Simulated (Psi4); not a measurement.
# CCSD/def2-TZVP (core potential) run of RbBr (SMILES [Br][Rb])

Aim: the energy change on altering one bond length of RbBr at CCSD/def2-TZVP (core potential), from 2 runs. 

The calculation is run with Psi4 1.11.

### Step 1. The structure to begin with

The species is RbBr (2 atoms), meant as a singlet with charge 0. SMILES: `[Br][Rb]`. Geometry: the measured bond length.

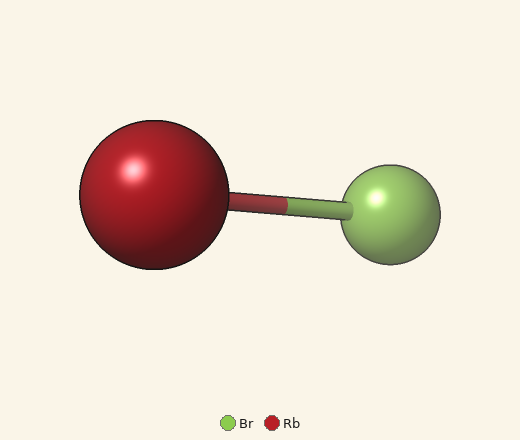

The structure, seen from a chosen angle (bromine green, rubidium red).

### Step 2. The energy at CCSD/def2-TZVP (core potential)

Contents of job.py:

```python
import psi4

psi4.set_memory('1600 MB')
psi4.set_num_threads(1)
psi4.core.set_output_file('output.dat', False)

m = psi4.geometry("""
0 1
Br
Rb 1 2.944744
symmetry c1
no_reorient
no_com
""")

psi4.set_options({
    'basis': 'def2-TZVP',
    'puream': True,
    'e_convergence': 1e-09,
    'd_convergence': 1e-08,
    'scf_type': 'pk',
    'num_frozen_docc': 9,
})

E, wfn = psi4.energy('ccsd', molecule=m, return_wfn=True)
print('E =', round(E, 9))
```

Run with:

```bash
$ python job.py
```

output.dat:

```text
[...]
    !!!  WARNING: ECP capability is in beta. Please check occupations closely.  !!!
[...]
  Running in c1 symmetry.
[...]
  Nuclear repulsion =   56.606218184348116
[...]
  Multiplicity = 1
[...]
  Nalpha       = 22
  Nbeta        = 22
[...]
    Number of basis functions: 81
[...]
   @RHF iter   1: -2596.01381909282873   -2.27744e+00   1.57718e-02 DIIS/ADIIS
[...]
   @RHF iter  10: -2596.30847301584936   -8.64020e-12   5.24768e-09 DIIS
[...]
    Orbital Energies [Eh]
    ---------------------
    Doubly Occupied:
       1A   -489.881525     2A    -65.024656     3A    -58.379043
       4A    -58.379043     5A    -58.378980     6A     -9.698010
       7A     -7.306026     8A     -7.305904     9A     -7.305904
      10A     -3.046687    11A     -3.046687    12A     -3.046681
      13A     -3.046651    14A     -3.046651    15A     -1.584169
      16A     -0.872478    17A     -0.819388    18A     -0.819388
      19A     -0.802318    20A     -0.317148    21A     -0.308953
      22A     -0.308953
[...]
  @RHF Final Energy: -2596.30847301584936
   => Energetics <=
    Nuclear Repulsion Energy =             56.6062181843481156
    One-Electron Energy =               -3740.3788950592593210
    Two-Electron Energy =                1087.4642038590616266
    Total Energy =                      -2596.3084730158498132
[...]
 Multipole Moments:
 ------------------------------------------------------------------------------------
     Multipole            Electronic (a.u.)      Nuclear  (a.u.)        Total (a.u.)
 ------------------------------------------------------------------------------------
 L = 1.  Multiply by 2.5417464519 to convert [e a0] to [Debye]
 Dipole X            :         -0.0000000            0.0000000           -0.0000000
 Dipole Y            :         -0.0000000            0.0000000           -0.0000000
 Dipole Z            :         81.3484657          -76.8205798            4.5278859
 Magnitude           :                                                    4.5278859
[...]
      * MP2 total energy                      = -2596.657068028478079
[...]
      * CCSD total energy                     = -2596.668240745780167
```

Standard output:

```text
E = -2596.668240746
```

Wall time 19 s (1 thread of AMD EPYC 7R43 (Zen 3), shared host); peak memory 0.44 GiB.

### Step 3. The distorted shape, same level

Contents of brrb.in:

```
memory 1.6 GB

molecule {
  0 1
  Br     0.00000000     0.00000000    -0.83479785
  Rb     0.00000000     0.00000000     5.56475967
  units au
  symmetry c1
  no_reorient
  no_com
}

set {
  puream true
  e_convergence 1e-09
  d_convergence 1e-08
  scf_type pk
  num_frozen_docc 9
}

e_tot, wfn = energy("ccsd/def2-TZVP", return_wfn=True)
```

Run with:

```bash
$ psi4 brrb.in brrb.out -n 1
```

brrb.out:

```text
[...]
    !!!  WARNING: ECP capability is in beta. Please check occupations closely.  !!!
[...]
  Running in c1 symmetry.
[...]
  Nuclear repulsion =   49.222153096609716
[...]
  Multiplicity = 1
[...]
  Nalpha       = 22
  Nbeta        = 22
[...]
    Number of basis functions: 81
[...]
   @RHF iter   1: -2596.00376367226590   -2.35432e+00   1.58269e-02 DIIS/ADIIS
[...]
   @RHF iter  10: -2596.30543328930071   -1.36424e-11   7.20191e-09 DIIS
[...]
    Orbital Energies [Eh]
    ---------------------
    Doubly Occupied:
       1A   -489.869471     2A    -65.012142     3A    -58.366591
       4A    -58.366517     5A    -58.366517     6A     -9.685073
       7A     -7.293267     8A     -7.292782     9A     -7.292782
      10A     -3.034148    11A     -3.033935    12A     -3.033935
      13A     -3.033337    14A     -3.033337    15A     -1.606820
      16A     -0.849920    17A     -0.841443    18A     -0.841443
      19A     -0.826473    20A     -0.301022    21A     -0.291852
      22A     -0.291852
[...]
  @RHF Final Energy: -2596.30543328930071
   => Energetics <=
    Nuclear Repulsion Energy =             49.2221530966097163
    One-Electron Energy =               -3725.9258529631661077
    Two-Electron Energy =                1080.3982665772555265
    Total Energy =                      -2596.3054332893007086
[...]
 Multipole Moments:
 ------------------------------------------------------------------------------------
     Multipole            Electronic (a.u.)      Nuclear  (a.u.)        Total (a.u.)
 ------------------------------------------------------------------------------------
 L = 1.  Multiply by 2.5417464519 to convert [e a0] to [Debye]
 Dipole X            :         -0.0000000            0.0000000           -0.0000000
 Dipole Y            :          0.0000000            0.0000000            0.0000000
 Dipole Z            :        -15.4541889           20.8649123            5.4107233
 Magnitude           :                                                    5.4107233
[...]
      * MP2 total energy                      = -2596.650845893966107
[...]
      * CCSD total energy                     = -2596.662511848621307
[...]
```

Wall time 19 s (1 thread of AMD EPYC 7R43 (Zen 3), shared host); peak memory 0.43 GiB.

### Step 4. What came out

Level: CCSD/def2-TZVP (core potential), 9 core orbitals frozen.

```
                                                           quantity           value
                                          first shape: total energy  -2596.66824 Eh
                   first shape: HOMO energy (Hartree–Fock orbitals)        -8.41 eV
                   first shape: LUMO energy (Hartree–Fock orbitals)        -0.34 eV
                 first shape: HOMO–LUMO gap (Hartree–Fock orbitals)         8.06 eV
           first shape: correlation energy (9 core orbitals frozen)      -359.8 mEh
                                         first shape: T1 diagnostic           0.007
                                      distorted shape: total energy  -2596.66251 Eh
               distorted shape: HOMO energy (Hartree–Fock orbitals)        -7.94 eV
               distorted shape: LUMO energy (Hartree–Fock orbitals)        -0.55 eV
             distorted shape: HOMO–LUMO gap (Hartree–Fock orbitals)         7.39 eV
       distorted shape: correlation energy (9 core orbitals frozen)      -357.1 mEh
                                     distorted shape: T1 diagnostic           0.007
energy change with the Br1–Rb2 bond stretched from 2.945 to 3.386 Å        0.156 eV
```

With the Br1–Rb2 bond stretched from 2.945 to 3.386 Å the energy rises by 0.16 eV (15.0 kJ/mol). The first shape isn't relaxed at this level, so the change isn't measured from a minimum.
